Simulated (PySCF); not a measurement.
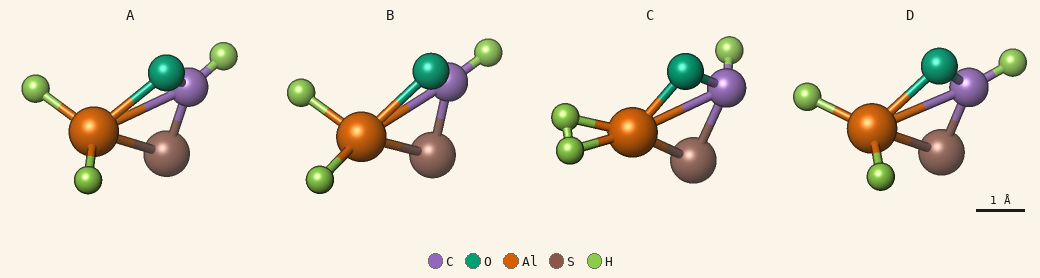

4 geometries from one relaxation of CH₃AlOS, in shuffled order. The picture is a ball-and-stick view, seen at a tilt.



Level of theory: PySCF 2.14.0, RKS PBE-D4/def2-SVP, density fitting. 

### Order the frames from highest to lowest energy.

C, B, A, D. They are steps 0, 4, 8, 22, at +117.4 kcal/mol, +22.6 kcal/mol, +4.53 kcal/mol relative to the last. The largest move after the best rigid fit is that of an H atom, 1.34 Å. Largest moves by element: H 1.34 Å, Al 0.46 Å, C 0.38 Å, S 0.32 Å, O 0.21 Å. Among the contacts that change: H–H 0.777 → 2.840 Å, Al–S 2.154 → 2.417 Å, Al–O 1.723 → 1.938 Å, C–S 1.876 → 1.705 Å. Bond angles that change, for instance: H–Al–H 29.1° → 126.1°, C–Al–H 168.0° → 116.6°, Al–C–H 124.8° → 170.4°. After 22 geometry steps the energy has fallen by 117.4 kcal/mol.

Time and hardware: the PySCF run behind this (7 atoms in its input) took 1.9 min (wall time) on 2 threads of AMD EPYC 7B13. The host was shared with other jobs, which can slow a run.
